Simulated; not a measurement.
# An O vacancy in rutile SnO2, 71 atoms, charge +2, part 3 of 4

PAW. Earlier steps stand in the parts before.

## (4) Nudged elastic band for the jump

File in.yaml:

```yaml
crystal:
  lattice:
    - [9.538092, 0.000000, 0.000000]
    - [0.000000, 9.538092, 0.000000]
    - [0.000000, 0.000000, 9.636303]
  atoms:
    - { symbol: Sn, position: [0.994315, 0.005455, 0.999889] }
    - { symbol: Sn, position: [0.004304, 0.995441, 0.331255] }
    - { symbol: Sn, position: [0.004325, 0.995464, 0.668522] }
    - { symbol: Sn, position: [0.000347, 0.498828, 0.999892] }
    - { symbol: Sn, position: [0.000393, 0.500731, 0.333738] }
    - { symbol: Sn, position: [0.000422, 0.500757, 0.666064] }
    - { symbol: Sn, position: [0.500935, 0.999422, 0.999883] }
    - { symbol: Sn, position: [0.499006, 0.999348, 0.333711] }
    - { symbol: Sn, position: [0.499032, 0.999373, 0.666038] }
    - { symbol: Sn, position: [0.501995, 0.497773, 0.999891] }
    - { symbol: Sn, position: [0.486641, 0.513054, 0.318786] }
    - { symbol: Sn, position: [0.486710, 0.513129, 0.680988] }
    - { symbol: Sn, position: [0.250390, 0.248688, 0.166131] }
    - { symbol: Sn, position: [0.249474, 0.248778, 0.499887] }
    - { symbol: Sn, position: [0.250432, 0.248713, 0.833618] }
    - { symbol: Sn, position: [0.245817, 0.753944, 0.164407] }
    - { symbol: Sn, position: [0.250174, 0.749579, 0.499884] }
    - { symbol: Sn, position: [0.245812, 0.753941, 0.835369] }
    - { symbol: Sn, position: [0.747998, 0.251755, 0.167664] }
    - { symbol: Sn, position: [0.766611, 0.233178, 0.499889] }
    - { symbol: Sn, position: [0.748021, 0.251782, 0.832112] }
    - { symbol: Sn, position: [0.751059, 0.749332, 0.166159] }
    - { symbol: Sn, position: [0.750990, 0.750286, 0.499888] }
    - { symbol: Sn, position: [0.751085, 0.749368, 0.833644] }
    - { symbol: O, position: [0.151534, 0.153586, 0.999851] }
    - { symbol: O, position: [0.154510, 0.152955, 0.332904] }
    - { symbol: O, position: [0.154524, 0.152976, 0.666854] }
    - { symbol: O, position: [0.149224, 0.655111, 0.999886] }
    - { symbol: O, position: [0.159392, 0.648934, 0.333317] }
    - { symbol: O, position: [0.159320, 0.649037, 0.666456] }
    - { symbol: O, position: [0.651493, 0.155956, 0.999870] }
    - { symbol: O, position: [0.646997, 0.162046, 0.339118] }
    - { symbol: O, position: [0.646936, 0.162173, 0.660653] }
    - { symbol: O, position: [0.653430, 0.652356, 0.999876] }
    - { symbol: O, position: [0.653208, 0.645770, 0.335864] }
    - { symbol: O, position: [0.653203, 0.645887, 0.663933] }
    - { symbol: O, position: [0.347363, 0.346386, 0.999903] }
    - { symbol: O, position: [0.353837, 0.346603, 0.335841] }
    - { symbol: O, position: [0.353960, 0.346596, 0.663908] }
    - { symbol: O, position: [0.344604, 0.850592, 0.999889] }
    - { symbol: O, position: [0.350671, 0.840505, 0.333318] }
    - { symbol: O, position: [0.350773, 0.840425, 0.666454] }
    - { symbol: O, position: [0.843772, 0.348319, 0.999904] }
    - { symbol: O, position: [0.837530, 0.352892, 0.339125] }
    - { symbol: O, position: [0.837663, 0.352833, 0.660658] }
    - { symbol: O, position: [0.846135, 0.848278, 0.999924] }
    - { symbol: O, position: [0.846736, 0.845298, 0.332923] }
    - { symbol: O, position: [0.846759, 0.845310, 0.666871] }
    - { symbol: O, position: [0.095904, 0.401079, 0.168205] }
    - { symbol: O, position: [0.095330, 0.400500, 0.499900] }
    - { symbol: O, position: [0.096043, 0.401179, 0.831589] }
    - { symbol: O, position: [0.094888, 0.904792, 0.163857] }
    - { symbol: O, position: [0.099165, 0.900536, 0.499889] }
    - { symbol: O, position: [0.094922, 0.904828, 0.835920] }
    - { symbol: O, position: [0.594337, 0.405392, 0.169168] }
    - { symbol: O, position: [0.594338, 0.405397, 0.830608] }
    - { symbol: O, position: [0.598541, 0.903674, 0.168182] }
    - { symbol: O, position: [0.599201, 0.904371, 0.499875] }
    - { symbol: O, position: [0.598641, 0.903808, 0.831574] }
    - { symbol: O, position: [0.404145, 0.096628, 0.167338] }
    - { symbol: O, position: [0.400059, 0.093639, 0.499880] }
    - { symbol: O, position: [0.404122, 0.096581, 0.832429] }
    - { symbol: O, position: [0.398142, 0.601678, 0.156397] }
    - { symbol: O, position: [0.412302, 0.587492, 0.499886] }
    - { symbol: O, position: [0.398141, 0.601677, 0.843382] }
    - { symbol: O, position: [0.900870, 0.098930, 0.170921] }
    - { symbol: O, position: [0.911640, 0.088192, 0.499889] }
    - { symbol: O, position: [0.900897, 0.098959, 0.828857] }
    - { symbol: O, position: [0.903232, 0.595689, 0.167346] }
    - { symbol: O, position: [0.906188, 0.599763, 0.499896] }
    - { symbol: O, position: [0.903188, 0.595666, 0.832437] }
  symmetry: { detect: false }
kpoints:
  mp_grid: { grid: [1, 1, 1], shift: [0.25, 0.25, 0.25] }
hamiltonian:
  xc: pbesol
total_charge: 2
scf:
  occupations: { method: fermi_dirac, width: 0.01 }
neb:
  images: 5
  f_tol: 0.06
  max_iterations: 90
  relax_end_points: true
  final_atoms:
    - { symbol: Sn, position: [0.994315, 0.005455, 0.999889] }
    - { symbol: Sn, position: [0.004304, 0.995441, 0.331255] }
    - { symbol: Sn, position: [0.004325, 0.995464, 0.668522] }
    - { symbol: Sn, position: [0.000347, 0.498828, 0.999892] }
    - { symbol: Sn, position: [0.000393, 0.500731, 0.333738] }
    - { symbol: Sn, position: [0.000422, 0.500757, 0.666064] }
    - { symbol: Sn, position: [0.500935, 0.999422, 0.999883] }
    - { symbol: Sn, position: [0.499006, 0.999348, 0.333711] }
    - { symbol: Sn, position: [0.499032, 0.999373, 0.666038] }
    - { symbol: Sn, position: [0.501995, 0.497773, 0.999891] }
    - { symbol: Sn, position: [0.486641, 0.513054, 0.318786] }
    - { symbol: Sn, position: [0.486710, 0.513129, 0.680988] }
    - { symbol: Sn, position: [0.250390, 0.248688, 0.166131] }
    - { symbol: Sn, position: [0.249474, 0.248778, 0.499887] }
    - { symbol: Sn, position: [0.250432, 0.248713, 0.833618] }
    - { symbol: Sn, position: [0.245817, 0.753944, 0.164407] }
    - { symbol: Sn, position: [0.250174, 0.749579, 0.499884] }
    - { symbol: Sn, position: [0.245812, 0.753941, 0.835369] }
    - { symbol: Sn, position: [0.747998, 0.251755, 0.167664] }
    - { symbol: Sn, position: [0.766611, 0.233178, 0.499889] }
    - { symbol: Sn, position: [0.748021, 0.251782, 0.832112] }
    - { symbol: Sn, position: [0.751059, 0.749332, 0.166159] }
    - { symbol: Sn, position: [0.750990, 0.750286, 0.499888] }
    - { symbol: Sn, position: [0.751085, 0.749368, 0.833644] }
    - { symbol: O, position: [0.151534, 0.153586, 0.999851] }
    - { symbol: O, position: [0.154510, 0.152955, 0.332904] }
    - { symbol: O, position: [0.154524, 0.152976, 0.666854] }
    - { symbol: O, position: [0.149224, 0.655111, 0.999886] }
    - { symbol: O, position: [0.159392, 0.648934, 0.333317] }
    - { symbol: O, position: [0.159320, 0.649037, 0.666456] }
    - { symbol: O, position: [0.651493, 0.155956, 0.999870] }
    - { symbol: O, position: [0.646997, 0.162046, 0.339118] }
    - { symbol: O, position: [0.646936, 0.162173, 0.660653] }
    - { symbol: O, position: [0.653430, 0.652356, 0.999876] }
    - { symbol: O, position: [0.653208, 0.645770, 0.335864] }
    - { symbol: O, position: [0.596860, 0.403140, 0.500000] }
    - { symbol: O, position: [0.347363, 0.346386, 0.999903] }
    - { symbol: O, position: [0.353837, 0.346603, 0.335841] }
    - { symbol: O, position: [0.353960, 0.346596, 0.663908] }
    - { symbol: O, position: [0.344604, 0.850592, 0.999889] }
    - { symbol: O, position: [0.350671, 0.840505, 0.333318] }
    - { symbol: O, position: [0.350773, 0.840425, 0.666454] }
    - { symbol: O, position: [0.843772, 0.348319, 0.999904] }
    - { symbol: O, position: [0.837530, 0.352892, 0.339125] }
    - { symbol: O, position: [0.837663, 0.352833, 0.660658] }
    - { symbol: O, position: [0.846135, 0.848278, 0.999924] }
    - { symbol: O, position: [0.846736, 0.845298, 0.332923] }
    - { symbol: O, position: [0.846759, 0.845310, 0.666871] }
    - { symbol: O, position: [0.095904, 0.401079, 0.168205] }
    - { symbol: O, position: [0.095330, 0.400500, 0.499900] }
    - { symbol: O, position: [0.096043, 0.401179, 0.831589] }
    - { symbol: O, position: [0.094888, 0.904792, 0.163857] }
    - { symbol: O, position: [0.099165, 0.900536, 0.499889] }
    - { symbol: O, position: [0.094922, 0.904828, 0.835920] }
    - { symbol: O, position: [0.594337, 0.405392, 0.169168] }
    - { symbol: O, position: [0.594338, 0.405397, 0.830608] }
    - { symbol: O, position: [0.598541, 0.903674, 0.168182] }
    - { symbol: O, position: [0.599201, 0.904371, 0.499875] }
    - { symbol: O, position: [0.598641, 0.903808, 0.831574] }
    - { symbol: O, position: [0.404145, 0.096628, 0.167338] }
    - { symbol: O, position: [0.400059, 0.093639, 0.499880] }
    - { symbol: O, position: [0.404122, 0.096581, 0.832429] }
    - { symbol: O, position: [0.398142, 0.601678, 0.156397] }
    - { symbol: O, position: [0.412302, 0.587492, 0.499886] }
    - { symbol: O, position: [0.398141, 0.601677, 0.843382] }
    - { symbol: O, position: [0.900870, 0.098930, 0.170921] }
    - { symbol: O, position: [0.911640, 0.088192, 0.499889] }
    - { symbol: O, position: [0.900897, 0.098959, 0.828857] }
    - { symbol: O, position: [0.903232, 0.595689, 0.167346] }
    - { symbol: O, position: [0.906188, 0.599763, 0.499896] }
    - { symbol: O, position: [0.903188, 0.595666, 0.832437] }
```

Run with:

```console
$ dft run in.yaml --threads 4 --pin off --max-ram 61750MiB --runs-dir r --events-out ev --progress --plain --backend cuda --devices 0, --max-vram 37GiB
```

Log:

```text
Pseudopotentials: kind: paw
Functional definition: PBEsol
  exchange = pbesol_x
  correlation = pbesol_c
parallel-image band execution: 3 concurrent image workers
NEB image 0
Crystal: 71 atoms, lattice volume = 876.665 Å³
Basis set: ecut = 420 eV, 17113 PW (Γ), exchange–correlation on 128×128×144 points (8 copies of the dense FFT grid, shifted against one another)
Bands: 379, of which v1, the nominal top of the filled ones, is band 308 counted from 1 (307 counted from 0)
Symmetry: 1 space group operations
k-points: 1
Non-local potential: Sn, projectors of the file, l = 0: 2, l = 1: 2, l = 2: 2, l = 3: 2
Non-local potential: O, projectors of the file, l = 0: 2, l = 1: 2, l = 2: 1
PAW form: soft (Blöchl's): semilocal exchange-correlation on the pseudo side does not see the compensation charge
PAW frozen core: Sn, regenerated for the run's functional, and the local potential with it (the file was generated under x = pbe(κ = 0.804, μ = 0.2195149727645171), c = pbe(β = 0.06672455060314922))
PAW frozen core: O, regenerated for the run's functional, and the local potential with it (the file was generated under x = pbe(κ = 0.804, μ = 0.2195149727645171), c = pbe(β = 0.06672455060314922))
PAW one-centre angular grid: Sn, 590 points (default); XC on 64 Gauss nodes
PAW one-centre angular grid: O, 110 points (default); XC on 64 Gauss nodes
Initial density: superposition of atomic densities (neutral atoms scaled as one to the charged cell's electrons: chi_scale 0, normalization atom), corrected by the library's trained network
Initial wavefunctions: pseudopotential atomic-orbital guess
Functional: x = pbesol(κ = 0.804, μ = 0.12345679012345678), c = pbesol(β = 0.046)
SCF iter   1: F=—  HF=-169175.807336 eV  |F-HF|=—  |Δ(HF+E_count)|=         —  Δρ=1.32e-2  dr2=1.58e0  ethr=1.77e-3  ⟨swp⟩=5.0  Hψ=1383  notcnv=0  defer=47
preconditioner: auto → Resta (q_TF=auto, 2.572 Å⁻¹)  ε∞=3.6  [insulator: Δε(μ)=1.826 eV  Ē_g=19.335 eV  σ=0.010 eV  W_gap=1.00  n_scr=250 (ndim 8)  ℏωp=31.1 eV  f_vac=0.033  D(μ)=0.00/eV (n_scr^D=0)  ε∞_Penn≈3.6]
SCF iter   2: F=—  HF=-169175.374705 eV  |F-HF|=—  |Δ(HF+E_count)|=   4.33e-1  Δρ=3.20e-3  dr2=9.80e-2  ethr=2.57e-4  ⟨swp⟩=2.0  Hψ=561  notcnv=0  defer=67
[... 7 lines of SCF cycles left out ...]
SCF iter  10: F=—  HF=-169175.337237 eV  |F-HF|=—  |Δ(HF+E_count)|=   1.63e-7  Δρ=3.61e-6  dr2=1.01e-7  ethr=1.62e-11  ⟨swp⟩=5.0  Hψ=1148  notcnv=0
SCF iter  11: F=-169175.337237 eV  HF=-169175.337237 eV  |F-HF|=7.01e-9  |Δ(HF+E_count)|=   5.38e-9  Δρ=8.40e-7  dr2=6.62e-9  ethr=1.62e-11  ⟨swp⟩=4.0  Hψ=1066  notcnv=0
SCF 1 converged in 11 iterations: F = -169175.337237 eV  dr2 = 6.62e-9
NSCF: frozen V_eff on 1 k-points
NEB image 6
[... 8 lines left out ...]
NSCF: frozen V_eff on 1 k-points
NEB end point (image 0): max|allowed force component| = 5.206e-3 eV/Å (the criterion of neb.relax_end_points is 1.200e-2)
NEB end point (image 6): max|allowed force component| = 3.477e0 eV/Å (the criterion of neb.relax_end_points is 1.200e-2)
NEB image 0, for its relaxation
[... 2 lines left out ...]
[... from here the SCF cycle lines were not kept, up to the last twenty ...]
[... 1 line left out ...]
NEB image 0
NSCF: frozen V_eff on 1 k-points
NEB end point (image 0): relaxed in 2 SCF iterations, -0.000000 eV lower, largest move of an atom 0.000 Å; not tested for a saddle point
NEB image 6, for its relaxation
[... 1 line left out ...]
NEB image 6, for its relaxation
[... 1 line left out ...]
NEB image 6, for its relaxation
[... 1 line left out ...]
NEB image 6, for its relaxation
[... 1 line left out ...]
NEB image 6, for its relaxation
[... 1 line left out ...]
NEB image 6, for its relaxation
[... 1 line left out ...]
NEB image 6
[... 1 line left out ...]
NSCF: frozen V_eff on 1 k-points
NEB end point (image 6): relaxed in 47 SCF iterations, 3.305324 eV lower, largest move of an atom 0.319 Å; not tested for a saddle point
NEB image 1
[... 1 line left out ...]
NEB image 2
[... 1 line left out ...]
NEB image 3
[... 1 line left out ...]
NEB image 4
[... 1 line left out ...]
NEB image 5
[... from here on, the SCF cycles and remarks between the steps are left out, and one step in 2 is shown ...]
NEB iter   1: max|band force component| = 1.367e1 eV/Å  barrier→ = 4.0730 eV  barrier← = 4.0827 eV  Δτ_max = 0.1984 Å  (80 SCF iters)
NEB iter   2: max|band force component| = 3.198e0 eV/Å  barrier→ = 1.7340 eV  barrier← = 1.7438 eV  Δτ_max = 0.1264 Å  (52 SCF iters)
NEB iter   4: max|band force component| = 4.362e-1 eV/Å  barrier→ = 1.2822 eV  barrier← = 1.2920 eV  CI = image 3  Δτ_max = 0.0899 Å  (45 SCF iters)
NEB iter   6: max|band force component| = 5.922e-2 eV/Å  barrier→ = 1.2650 eV  barrier← = 1.2747 eV  CI = image 3  Δτ_max = 0.0223 Å  (37 SCF iters)
NEB iter   8: max|band force component| = 2.276e-2 eV/Å  barrier→ = 1.2627 eV  barrier← = 1.2725 eV  CI = image 3  Δτ_max = 0.0000 Å  (321 SCF iters)
SCF converged after 7 iterations
Free energy (F): -169174.074492 eV
Harris-Foulkes:  -169174.074492 eV  (|F-HF|=1.17e-8)
Internal energy: -169174.074492 eV  (E = F + TS)
E sigma→0 (E₀):  -169174.074492 eV
Fermi energy:    9.770025 eV
--- Per-component energies (eV) ---
  E_band       = -1711.956118
  E_kinetic    = 12742.613737
  E_local      = -35019.350329  (includes V_loc(G=0)·N_el)
  E_nonlocal   = 1615.078359
  E_hartree    = 18090.662777
  E_xc         = -12429.914077
  E_vxc        = -6618.619682  (∫ρ·V_xc dr)
  E_paw        = -104997.191244  (= ΣΔE_a)
  E_vpaw       = -10613.120413  (= ΣTr[D̂ρ^β])
  E_aug_tail   = 0.115599  (compensation charges beyond the density's cutoff)
  E_ewald      = -49184.583999
  E_core_change = 8.494686  (= ΣΔE_core)
  E_smearing   = -0.000000  (= −TS)
  E_closure    = -0.000000  (closes the sum)
  E_deformation_potential = 34.750676  (in the stress; not in F)
  Σ components = -169174.074492   (vs F -169174.074492, Δ=0.00e0)
--- Forces (eV/Å), atoms counted from 1 ---
  atom   1  Sn    -0.00503474    -0.00832017    -0.00043214
  atom   2  Sn     0.01395035     0.00277234    -0.00066434
[... 7 atoms left out ...]
  atom  10  Sn     0.00032432    -0.00452638    -0.01283801
  atom  11  Sn     0.00349918    -0.00094234     0.00369344
  atom  12  Sn     0.01788801     0.00593335    -0.02273187
[... 7 atoms left out ...]
  atom  20  Sn    -0.00360150    -0.00473195     0.00201065
[... 2 atoms left out ...]
  atom  23  Sn     0.00791418     0.01210635    -0.00271093
  atom  24  Sn    -0.01207817    -0.00355017     0.00440421
[... 10 atoms left out ...]
  atom  35  O     -0.00477496    -0.00058177     0.00134477
  atom  36  O     -0.00836956    -0.00700768     0.01235402
[... 2 atoms left out ...]
  atom  39  O     -0.00116197     0.00088570     0.00120239
[... 4 atoms left out ...]
  atom  44  O     -0.00057772    -0.00553890    -0.00149730
  atom  45  O      0.00087464     0.00312133     0.00058844
[... 1 atom left out ...]
  atom  47  O     -0.00426904    -0.00640577     0.00992496
[... 7 atoms left out ...]
  atom  55  O     -0.00563385     0.00627833     0.01230140
[... 8 atoms left out ...]
  atom  64  O     -0.01065290     0.00031766    -0.00597295
[... 7 atoms left out ...]
  max |Σ_I F_I| component: 5.31e-5 eV/Å
--- Band table (eV) ---
[... 1 line left out ...]
--- NEB band (7 images, 8 band iterations, 629 SCF iterations, 49 more in tests of the images' electronic states and relaxations of end points) ---
  forward barrier  = 1.262745 eV
  backward barrier = 1.272509 eV
  lagrangian_above_aufbau_ev (what the smearing adds, to first order; not taken off the barriers): saddle image -0.000000 eV, end points -0.000000 and -0.000000 eV
  climbing image's point = a first-order saddle point (lowest curvatures found: -1.54 and 0.77 eV/Å²)
  energies are F+E_penalty+E_count in eV, relative to image 0
  image     s (Å)  Δ vs image 0  max|band force component| (eV/Å)
      0    0.0000      0.000000                                 —
      1    0.5686      0.437658                          8.761e-3
      2    1.1374      1.044346                          1.666e-2
  *   3    1.7062      1.262745                          2.276e-2
      4    2.2384      0.954087                          2.069e-2
      5    2.7710      0.240546                          1.920e-2
      6    3.3037     -0.009763                                 —
  saddle-point geometry (image 3):
  cell:  # Å, volume = 876.6646 Å³
    - [9.538092, 0.0, 0.0]
    - [0.0, 9.538092, 0.0]
    - [0.0, 0.0, 9.636303]
  atoms:
    - { symbol: Sn, position: [0.999847009444295, 0.010173731231032263, 1.0020088647757786] }
    - { symbol: Sn, position: [2.0798146434825186e-5, 0.9960154244036897, 0.3324198639233507] }
[... 8 atoms left out ...]
    - { symbol: Sn, position: [0.48964339666926077, 0.514465981035922, 0.3290809985048234] }
    - { symbol: Sn, position: [0.4810340784099141, 0.5004934586814953, 0.6730847865593669] }
[... 7 atoms left out ...]
    - { symbol: Sn, position: [0.7648727370323464, 0.24360895230078114, 0.5025159134644444] }
[... 14 atoms left out ...]
    - { symbol: O, position: [0.6441690642355782, 0.658977873802874, 0.3202169057399374] }
    - { symbol: O, position: [0.64847684728657, 0.5327199441129877, 0.556962081625296] }
[... 2 atoms left out ...]
    - { symbol: O, position: [0.3504318761548033, 0.3381187102046091, 0.6645317199254052] }
[... 4 atoms left out ...]
    - { symbol: O, position: [0.8406473886961427, 0.3532937262788798, 0.3381594103539502] }
    - { symbol: O, position: [0.8537052645874044, 0.3415262674015715, 0.6677027465324522] }
[... 18 atoms left out ...]
    - { symbol: O, position: [0.3872552670075728, 0.5877951387958271, 0.49957614402686706] }
[... 7 atoms left out; the next input holds them all, rounded ...]
```

Run time: 90 s. Hardware: 1 × NVIDIA H100 80GB HBM3 with 4 threads of AMD EPYC 7R13, shared host; peak host memory 1.9 GiB.

The converged band, image by image:

```tsv
image	path (Å)	energy (eV)	O36: x	y	z (Å)
0	0.00	0.000	6.230	6.161	6.398
1	0.57	0.438	6.332	5.781	6.136
2	1.14	1.044	6.301	5.421	5.755
3	1.71	1.263	6.185	5.081	5.367
4	2.24	0.954	6.069	4.680	5.128
5	2.77	0.241	5.938	4.268	4.969
6	3.30	-0.010	5.745	3.930	4.873
```

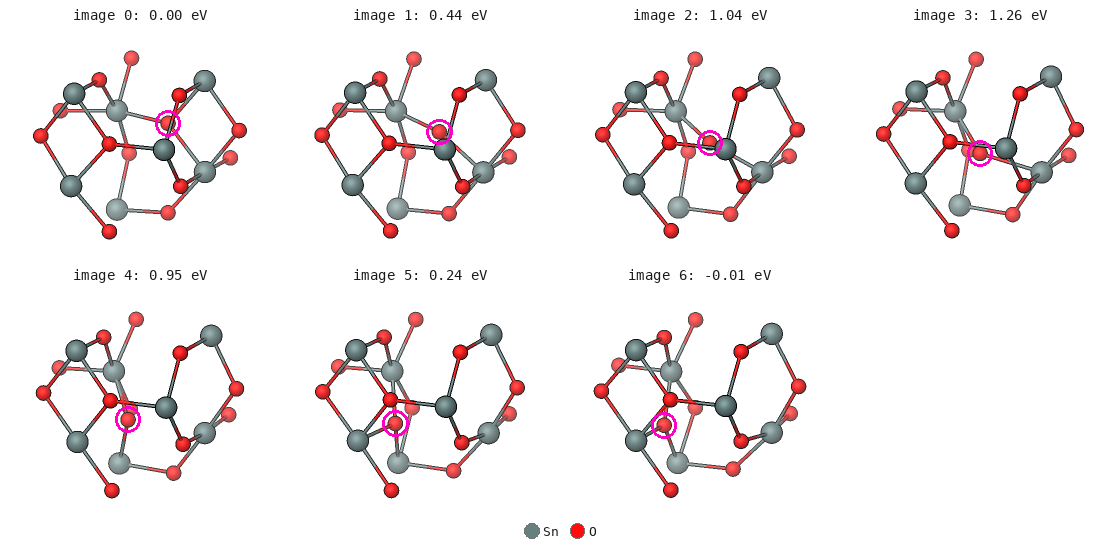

The atoms about the path in each image; O36 is ringed.

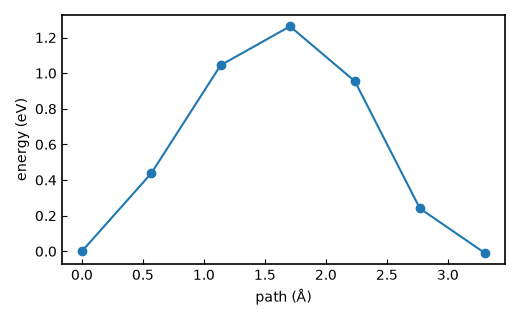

Energy along the path.

At the highest image the nearest atoms to O36 are Sn12 at 1.97 Å, Sn23 at 2.20 Å, O35 at 2.58 Å, O64 at 2.61 Å, Sn11 at 2.67 Å.

The barrier read from these images is 1.26 eV, at the single k point (¼, ¼, ¼) in a cell of 71 atoms.

(Continued in part 4 of 4.)
